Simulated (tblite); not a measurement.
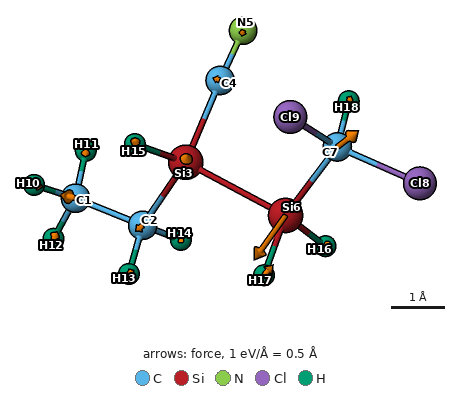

Starting geometry of C4H9Cl2NSi2 with the computed forces as orange arrows. The picture is a ball-and-stick view, seen from a free direction.

Theory: GFN2-xTB geometry optimisation, gas phase (tblite). 

> Is this structure relaxed? If not, where do the atoms go?

It isn't relaxed: the largest force vector, on Si6, is 2.29 eV/Å. The final displacements have little in common with the starting forces (cosine between the two patterns 0.22). N5 moves most after the best rigid fit: 0.33 Å. Largest moves by element: N 0.33 Å, H 0.28 Å, Cl 0.23 Å, C 0.22 Å, Si 0.13 Å. Near-neighbour distances that change, for instance: Si6–C7 1.843 → 1.928 Å, Si6–H17 1.491 → 1.464 Å, C2–Si3 1.885 → 1.909 Å, Si3–Si6 2.305 → 2.327 Å. Among the angles between lasting bonds that change: Si3–Si6–H16 107.5° → 117.0°, C7–Si6–H17 113.2° → 104.8°, C4–Si3–H15 111.5° → 103.1°. Over 87 geometry steps the energy falls by 0.252 eV. The run took 0.76 s on 1 thread of AMD EPYC 9R45 96-Core Processor, on a shared host.
